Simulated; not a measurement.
# SiC/Be2C/HfN: a contact from a semiconductor to a metal, part 2 of 6

Wanted: barrier heights, local density of states and T(E) for SiC/Be2C/HfN. The semiconductor is SiC zinc blende(111), undoped, with its far face capped by hydrogen, and the metal is HfN rock salt(111), with Be2C fluorite(111) between them (whole trilayers). After relaxation the nearest pair at the metal is N–Be at 1.65 Å, along the normal. The common net has a side of 3.097 Å, which strains the semiconductor by +0.0 %, the layer between by +1.1 % and the metal by -3.3 %, against typed lattice constants near PBE's. The first steps treat the bulk crystals alone.

PBE DFT, plane waves, PAW files (the session's first sound run).

So far. Step 2 (Layer spacing of the electrode, electrode SiC zinc …): Little changed from the start: no atom moved by 0.005 Å and no cell edge by 0.1 %.

### Step 3. Layer spacing of the electrode, electrode HfN rock salt(111)

System of this step: HfN. It takes space group R-3m (No. 166, trigonal). The conventional cell has a = 3.097 Å, b = 3.097 Å, c = 8.028 Å, α = 90.00°, β = 90.00°, γ = 120.00°. Nearest to Hf lie 6 N at 2.23 Å. Nearest to N lie 6 Hf at 2.23 Å. Farther neighbours and most contacts between anions are not listed.

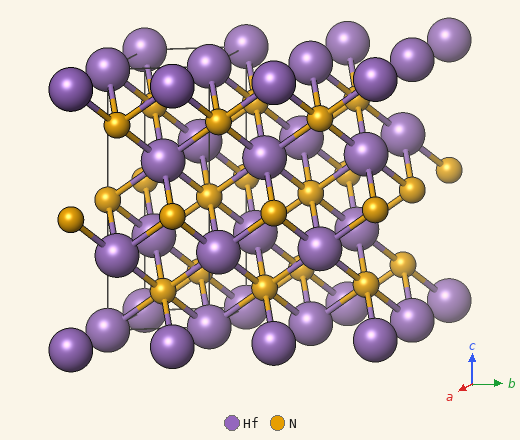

The cell of this step (hafnium purple, nitrogen orange). Bonds to atoms that aren't drawn are left out. 2×3×1 cells are drawn. Some periodic images of atoms are drawn too.

The electrode is held to the junction's net and relaxed along the normal; its spacing is used for the ideal lead layers.

input.yaml reads:

```yaml
crystal:
  lattice:
    - [3.097, 0.0, 0.0]
    - [-1.5485, 2.6820806755, 0.0]
    - [0.0, 0.0, 8.0282744557]
  atoms:
    - { symbol: Hf, position: [0.0, 0.0, 0.0] }
    - { symbol: "N", position: [0.3333333333, 0.6666666667, 0.1666666667] }
    - { symbol: Hf, position: [0.6666666667, 0.3333333333, 0.3333333333] }
    - { symbol: "N", position: [0.0, 0.0, 0.5] }
    - { symbol: Hf, position: [0.3333333333, 0.6666666667, 0.6666666667] }
    - { symbol: "N", position: [0.6666666667, 0.3333333333, 0.8333333333] }
kpoints:
  mp_grid: { grid: [12, 12, 4] }
scf:
  occupations: { method: fermi_dirac, width: 0.1 }
  max_iter: 150
hamiltonian:
  xc: pbe
relax:
  f_tol: 0.01
  max_steps: 40
  cell: { fix: [a, b, angles] }
```

Run with:

```
dft run input.yaml --threads 4 --pin off --max-ram 10240MiB --backend cpu --events-out ev --progress --plain --runs-dir out
```

Numbers of over 12 decimals in the logs are rounded to 6 here.

The log of the run:

```text
[...]
Crystal: 6 atoms, lattice volume = 66.686 Å³
Basis set: ecut = 420 eV, 1299 PW (Γ), exchange–correlation on 48×48×108 points (8 copies of the dense FFT grid, shifted against one another)
Bands: 56, of which v1, the nominal top of the filled ones, is band 47 counted from 1 (46 counted from 0)
Symmetry: 36 space group operations
[...]
k-points: 69 of 576
[...]
SCF iter   1: F=—  HF=-48325.797666 eV  |F-HF|=—  |Δ(HF+E_count)|=         —  Δρ=5.16e-3  dr2=2.01e-2  ethr=1.77e-3  ⟨swp⟩=5.1  Hψ=11733  notcnv=0  defer=5
[...]
SCF iter   7: F=-48325.792300 eV  HF=-48325.792300 eV  |F-HF|=5.92e-9  |Δ(HF+E_count)|=   2.79e-8  Δρ=3.99e-6  dr2=1.21e-8  ethr=1.08e-10  ⟨swp⟩=5.1  Hψ=15595  notcnv=0
SCF 1 converged in 7 iterations: F = -48325.792300 eV  dr2 = 1.21e-8
[...]
relax step   1: F+E_penalty+E_count = -48325.79229958 eV  Δ(F+E_penalty+E_count) = +0.000e0 eV  max|allowed force component| = 2.977e-27 eV/Å  Δτ_max = 0.0000 Å  P = +16.844 GPa  Ω = 66.686 Å³  fix = [a, b, alpha, beta, gamma]  reactions: a +21.735, b +21.735 GPa  (7 SCF iters, dr2 threshold 1.00e-7 eV, accepted)
Crystal: 6 atoms, lattice volume = 68.250 Å³
Basis set: ecut = 420 eV, 1359 PW (Γ), exchange–correlation on 48×48×108 points (8 copies of the dense FFT grid, shifted against one another)
[...]
SCF iter   7: F=-48325.799801 eV  HF=-48325.799801 eV  |F-HF|=5.33e-8  |Δ(HF+E_count)|=   3.40e-7  Δρ=1.02e-5  dr2=5.78e-8  ethr=6.45e-10  ⟨swp⟩=4.6  Hψ=14280  notcnv=0
SCF 2 converged in 7 iterations: F = -48325.799801 eV  dr2 = 5.78e-8
relax step   2: F+E_penalty+E_count = -48325.79980139 eV  Δ(F+E_penalty+E_count) = -7.502e-3 eV  max|allowed force component| = 5.684e-27 eV/Å  Δτ_max = 0.0000 Å  P = +9.545 GPa  Ω = 68.250 Å³  energy of the carried Pulay correction = -5.210e-3 eV  fix = [a, b, alpha, beta, gamma]  reactions: a +16.473, b +16.473 GPa  (7 SCF iters, dr2 threshold 6.00e-7 eV, accepted)
Crystal: 6 atoms, lattice volume = 67.657 Å³
Basis set: ecut = 420 eV, 1335 PW (Γ), exchange–correlation on 48×48×108 points (8 copies of the dense FFT grid, shifted against one another)
[...]
SCF iter   6: F=-48325.809966 eV  HF=-48325.809966 eV  |F-HF|=1.20e-7  |Δ(HF+E_count)|=   5.09e-7  Δρ=1.18e-5  dr2=8.18e-8  ethr=6.45e-10  ⟨swp⟩=4.5  Hψ=14143  notcnv=0
SCF 3 converged in 6 iterations: F = -48325.809966 eV  dr2 = 8.18e-8
relax step   3: F+E_penalty+E_count = -48325.80996604 eV  Δ(F+E_penalty+E_count) = -1.016e-2 eV  max|allowed force component| = 1.907e-27 eV/Å  Δτ_max = 0.0000 Å  P = +12.201 GPa  Ω = 67.657 Å³  energy of the carried Pulay correction = -3.250e-3 eV  fix = [a, b, alpha, beta, gamma]  reactions: a +18.355, b +18.355 GPa  (6 SCF iters, dr2 threshold 6.00e-7 eV, accepted)
[...]
relax step   4: F+E_penalty+E_count = -48325.81001915 eV  Δ(F+E_penalty+E_count) = -5.311e-5 eV  max|allowed force component| = 2.464e-27 eV/Å  Δτ_max = 0.0000 Å  P = +12.268 GPa  Ω = 67.643 Å³  energy of the carried Pulay correction = -3.202e-3 eV  fix = [a, b, alpha, beta, gamma]  reactions: a +18.403, b +18.403 GPa  (4 SCF iters, dr2 threshold 2.80e-8 eV, accepted)
[...]
relax step   5: F+E_penalty+E_count = -48325.81375346 eV  Δ(F+E_penalty+E_count) = -3.734e-3 eV  max|allowed force component| = 2.622e-28 eV/Å  Δτ_max = 0.0000 Å  P = +12.330 GPa  Ω = 67.643 Å³  fix = [a, b, alpha, beta, gamma]  reactions: a +18.434, b +18.434 GPa  stress off target by 1.21e-1 GPa on what of the cell is left free  SCF on the basis re-selected at this cell (its energy is not comparable with the rows above)  (7 SCF iters)
[...]
relax step   6: F+E_penalty+E_count = -48325.81370677 eV  Δ(F+E_penalty+E_count) = +4.670e-5 eV  max|allowed force component| = 1.888e-28 eV/Å  Δτ_max = 0.0000 Å  P = +12.254 GPa  Ω = 67.660 Å³  energy of the carried Pulay correction = -5.307e-5 eV  fix = [a, b, alpha, beta, gamma]  reactions: a +18.380, b +18.380 GPa  (4 SCF iters, dr2 threshold 3.66e-8 eV, accepted)
[...]
SCF iter   4: F=-48325.813769 eV  HF=-48325.813769 eV  |F-HF|=7.28e-12  |Δ(HF+E_count)|=  7.28e-12  Δρ=2.70e-7  dr2=5.01e-11  ethr=1.00e-12  ⟨swp⟩=4.4  Hψ=18769  notcnv=0
SCF 7 converged in 4 iterations: F = -48325.813769 eV  dr2 = 5.01e-11
relax step   7: F+E_penalty+E_count = -48325.81376941 eV  Δ(F+E_penalty+E_count) = -6.264e-5 eV  max|allowed force component| = 8.631e-29 eV/Å  Δτ_max = 0.0000 Å  P = +12.254 GPa  Ω = 67.660 Å³  fix = [a, b, alpha, beta, gamma]  reactions: a +18.380, b +18.380 GPa  stress off target by 3.09e-3 GPa on what of the cell is left free  SCF on the basis re-selected at this cell (its energy is not comparable with the rows above)  (4 SCF iters)
[...]
SCF converged after 4 iterations
Free energy (F): -48325.813769 eV
[...]
Internal energy: -48325.761831 eV  (E = F + TS)
E sigma→0 (E₀):  -48325.787800 eV
Entropy (-TS):   -0.051939 eV (-8.656 meV/atom)
Fermi energy:    24.371793 eV
[...]
--- Stress (GPa, compression-positive) ---
       18.379762      -0.000000       0.000000
       -0.000000      18.379762      -0.000000
        0.000000      -0.000000       0.003092
  P = ⅓ Tr σ = 12.2542 GPa (122.542 kbar)
--- Relaxed structure (5 steps of the walk, 5 accepted, 2 SCFs on fresh bases) ---
[...]
cell:  # Å, volume = 67.6596 Å³
    - [3.097000, 0, 0]
    - [-1.548500, 2.682081, 0]
    - [0, 0, 8.145470]
  atoms:
    - { symbol: Hf, position: [0, 0, 0] }
    - { symbol: N, position: [0.333333, 0.666667, 0.166667] }
    - { symbol: Hf, position: [0.666667, 0.333333, 0.333333] }
    - { symbol: N, position: [0, 0, 0.5] }
    - { symbol: Hf, position: [0.333333, 0.666667, 0.666667] }
    - { symbol: N, position: [0.666667, 0.333333, 0.833333] }
```

Wall time 23 s (4 threads of Arm Neoverse V1, shared host); peak memory 0.55 GiB.

This run has no spin polarisation although its electron count is odd.

The steps of the relaxation:

| step | energy less that of the first step (eV) | largest force component (eV/Å) | pressure (GPa) | volume (Å³) |
| --- | --- | --- | --- | --- |
| 1 | 0.0000 | 0.0000 | 16.84 | 66.69 |
| 2 | -0.0075 | 0.0000 | 9.55 | 68.25 |
| 3 | -0.0177 | 0.0000 | 12.20 | 67.66 |
| 4 | -0.0177 | 0.0000 | 12.27 | 67.64 |
| 5* | -0.0215 | 0.0000 | 12.33 | 67.64 |
| 6 | -0.0214 | 0.0000 | 12.25 | 67.66 |
| 7* | -0.0215 | 0.0000 | 12.25 | 67.66 |

Relaxation steps marked * repeat the geometry before them on a plane-wave basis chosen anew for their cell, so energy and pressure can jump there.

The run keeps the 36 symmetry operations that it works with, so distortions that break them were not tested.

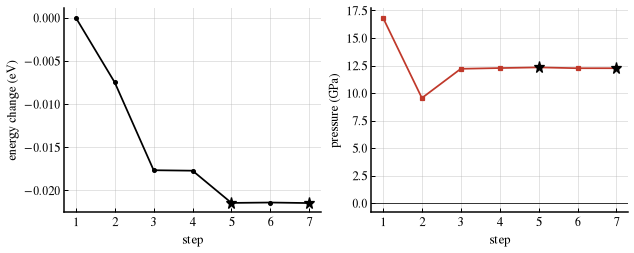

Energy and pressure along the relaxation. Stars mark steps on a basis chosen anew.

| conventional cell, symmetrised | before | after | change |
| --- | --- | --- | --- |
| a (Å) | 3.097 | 3.097 | -0.0 % |
| b (Å) | 3.097 | 3.097 | -0.0 % |
| c (Å) | 8.028 | 8.145 | +1.5 % |
| volume (Å³/atom) | 11.11 | 11.28 | +1.5 % |

Final coordinates:

```xyz
6
Lattice="3.0970 0.0000 0.0000 -1.5485 2.6821 0.0000 0.0000 0.0000 8.1455" Properties=species:S:1:pos:R:3 pbc="T T T"
Hf    0.0000    0.0000    0.0000
N     0.0000    1.7881    1.3576
Hf    1.5485    0.8940    2.7152
N     0.0000    0.0000    4.0727
Hf    0.0000    1.7881    5.4303
N     1.5485    0.8940    6.7879
```

This step gave:

```
free energy  : -48325.8138 eV
Fermi energy : 24.37 eV
pressure     : 12.25 GPa
```

[end of part 2 of 6]

[Logs are printed without paths, hosts, clocks, repeated set-up lines and the standing remarks that a program may print on its own settings, such as how far it seeks lower states.]

[Hosts, paths, dates, database ids (printed as entryN), source tags and the programs' standing remarks are cut or masked in the printed files.]
